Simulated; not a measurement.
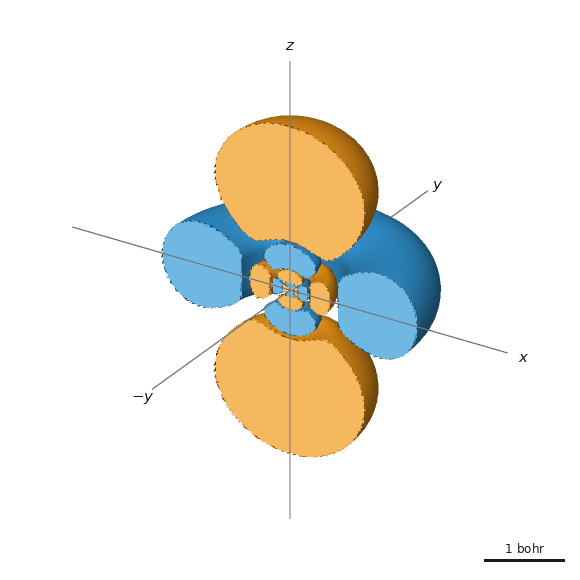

Fig. 1: One occupied orbital of down spin is shown. The surface of constant |ψ| that holds about 85 % of the electron is drawn, orange where ψ is positive and blue where it is negative, with the half in front of the xz plane cut away and the cut face painted. The radial function comes from the spherical calculation and is multiplied by a real spherical harmonic; the overall sign is chosen so that the largest lobe of P(r) is positive; at the scalar-relativistic level it is the large component. It is 6d(z²) of down spin. It has two nodal cones about z and 3 radial nodes, at r = 0.113, 0.285 and 0.657 bohr. The outermost maximum of P² lies at 1.21 bohr, ⟨r⟩ = 1.40 bohr, 90 % of the charge lies within 2.05 bohr, and the eigenvalue is −26.2 eV, with 5 electrons in the shell for this spin.

# Atomic calculation, with input and output: Lv

The neutral livermorium atom in the configuration [Rn] 5f14 6d10 7s2 7p4 (high spin). Computed at this level: scalar-relativistic Kohn-Sham, PBEsol, spin-polarised, spherical densities, finite nucleus (the in-house radial solver).

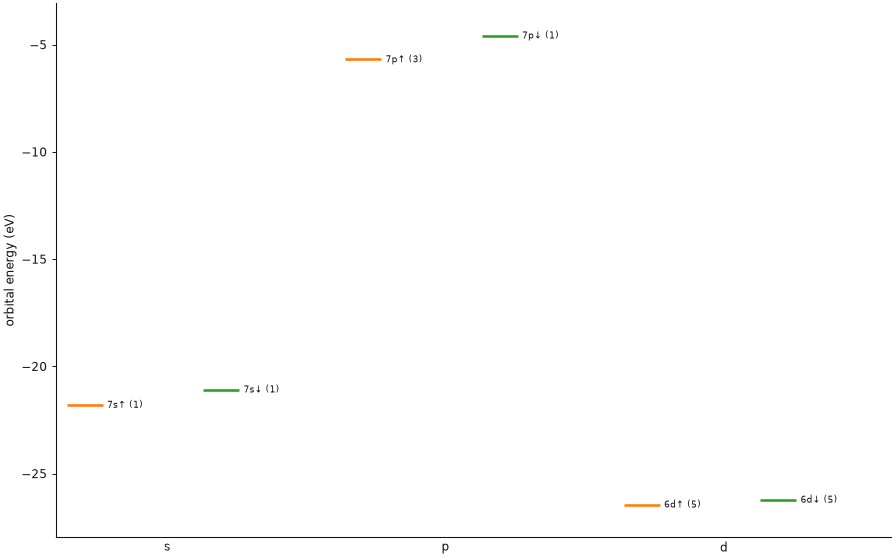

Fig. 2: The outer levels are drawn by angular momentum (occupations in brackets, up spins at the left of each column and down spins at the right). The highest occupied level is 7p down at −4.57 eV. From the top down the occupied levels run 7p down (−4.57 eV), 7p up (−5.68 eV), 7s down (−21.1 eV), 7s up (−21.8 eV), 6d down (−26.2 eV), 6d up (−26.4 eV). The largest exchange splitting (down less up) among the shells drawn in both spins is that of 7p, 1.11 eV.

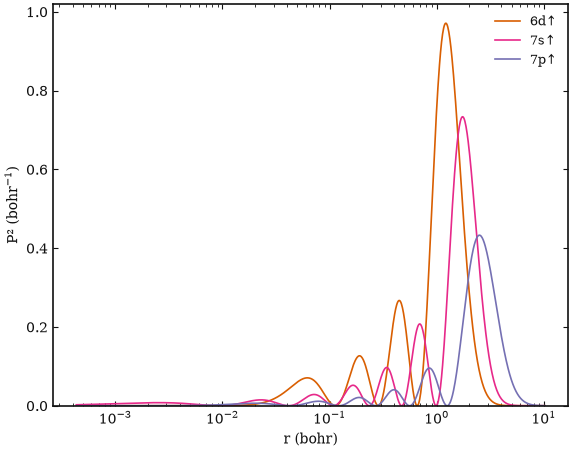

Fig. 3: The radial probability densities P² of 6d up, 7s up and 7p up. 6d up: outer maximum at 1.22 bohr, ⟨r⟩ = 1.41 bohr, 3 nodes, eigenvalue −26.4 eV; 7s up: outer maximum at 1.74 bohr, ⟨r⟩ = 1.97 bohr, 6 nodes, eigenvalue −21.8 eV; 7p up: outer maximum at 2.50 bohr, ⟨r⟩ = 3.01 bohr, 5 nodes, eigenvalue −5.68 eV.

These pictures come from the run below.

**The input**
```
Z 116
configuration [Rn] 5f14 6d10 7s2 7p4 6f0 7d0
relativity scalar-relativistic
functional pbe_sol,pbe_sol
spin polarised
nucleus finite rms 6.1226 fm
c 137.035999084
```

Energies in input and log are in hartree, lengths in bohr (the nuclear radius in fm).

**Output**
```
1s      1   1.0000       -7788.28763645
2s      1   1.0000       -1615.10668412
2p      1   3.0000       -1180.08983192
3s      1   1.0000        -436.98212182
3p      1   3.0000        -321.54663372
3d      1   5.0000        -256.70415471
4s      1   1.0000        -127.38366785
4p      1   3.0000         -90.09986522
4d      1   5.0000         -65.48164747
4f      1   7.0000         -43.32381512
5s      1   1.0000         -34.49421824
5p      1   3.0000         -21.95243385
5d      1   5.0000         -12.85241895
5f      1   7.0000          -4.62117114
6s      1   1.0000          -7.02127989
6p      1   3.0000          -3.46856005
6d      1   5.0000          -0.97176074
7s      1   1.0000          -0.80088199
7p      1   3.0000          -0.20888362
6f      1   0.0000           0.00026650
7d      1   0.0000           0.00017883
1s      2   1.0000       -7788.28694519
2s      2   1.0000       -1615.10637061
2p      2   3.0000       -1180.08938244
3s      2   1.0000        -436.98172868
3p      2   3.0000        -321.54624265
3d      2   5.0000        -256.70381613
4s      2   1.0000        -127.38316858
4p      2   3.0000         -90.09934369
4d      2   5.0000         -65.48110997
4f      2   7.0000         -43.32330315
5s      2   1.0000         -34.49328011
5p      2   3.0000         -21.95154160
5d      2   5.0000         -12.85130183
5f      2   7.0000          -4.61967372
6s      2   1.0000          -7.01887628
6p      2   3.0000          -3.46636460
6d      2   5.0000          -0.96347037
7s      2   1.0000          -0.77460737
7p      2   1.0000          -0.16803358
6f      2   0.0000           0.00026638
7d      2   0.0000           0.00017869
Etot -51633.78548856439
Ekin 70685.41690607474
Encl -139706.26963104735
Eh 18106.813508589512
Exc -719.7462721812865
err 1.9002984114890278e-08
it 14
```

**Orbitals**

```
orbital  occupation  energy (eV)  ⟨r⟩ (bohr)  outer maximum (bohr)
  1s up           1    −211930.1    0.009135               0.00475
1s down           1    −211930.1    0.009135               0.00475
  2s up           1     −43949.3     0.03843                0.0319
2s down           1     −43949.3     0.03843                0.0319
  2p up           3     −32111.9     0.03966                0.0303
2p down           3     −32111.9     0.03966                0.0303
  3s up           1     −11890.9      0.1009                0.0931
3s down           1     −11890.9      0.1009                0.0931
  3p up           3      −8749.7      0.1118                 0.103
3p down           3      −8749.7      0.1118                 0.103
  3d up           5      −6985.3      0.1037                0.0857
3d down           5      −6985.3      0.1037                0.0857
  4s up           1      −3466.3      0.2151                 0.207
4s down           1      −3466.3      0.2151                 0.207
  4p up           3      −2451.7      0.2447                 0.235
4p down           3      −2451.7      0.2447                 0.235
  4d up           5      −1781.8      0.2531                 0.238
4d down           5      −1781.8      0.2531                 0.238
  4f up           7      −1178.9      0.2393                 0.200
4f down           7      −1178.9      0.2393                 0.200
  5s up           1     −938.635      0.4216                 0.410
5s down           1     −938.610      0.4216                 0.410
  5p up           3     −597.356      0.4928                 0.475
5p down           3     −597.332      0.4928                 0.475
  5d up           5     −349.732      0.5530                 0.521
5d down           5     −349.702      0.5530                 0.521
  6s up           1     −191.059      0.8410                 0.800
6s down           1     −190.993      0.8411                 0.800
  5f up           7     −125.748      0.6401                 0.566
5f down           7     −125.708      0.6400                 0.566
  6p up           3      −94.384       1.050                 0.973
6p down           3      −94.325       1.050                 0.973
  6d up           5      −26.443       1.410                  1.22
6d down           5      −26.217       1.401                  1.21
  7s up           1      −21.793       1.965                  1.74
7s down           1      −21.078       1.946                  1.73
  7p up           3       −5.684       3.012                  2.50
7p down           1       −4.572       3.059                  2.48
```

**Slater integrals of the outer shells (hartree)**

```csv
integral,value
"F0(7p,7p)",0.3002
"F2(7p,7p)",0.1620
"F0(7p,7s)",0.3507
"G1(7p,7s)",0.1642
"F0(7p,6d)",0.3703
"F2(7p,6d)",0.1224
"G1(7p,6d)",0.0504
"G3(7p,6d)",0.0410
"F0(7s,7s)",0.4583
"F0(7s,6d)",0.5184
"G2(7s,6d)",0.1720
"F0(6d,6d)",0.6397
"F2(6d,6d)",0.3435
"F4(6d,6d)",0.2326
```

**Summary**

| quantity | value |
| --- | --- |
| outcome | converged |
| total energy | −51633.7855 hartree |
| kinetic energy | 70685.4169 hartree |
| electron–nucleus energy | −139706.2696 hartree |
| Hartree energy | 18106.8135 hartree |
| exchange–correlation energy | −719.746272 hartree |
| radius at density 0.001 e/bohr³ | 4.89 bohr |
| SCF iterations | 14 |
| hardware | 1 CPU thread, shared host |
| wall time | 0.51 s |
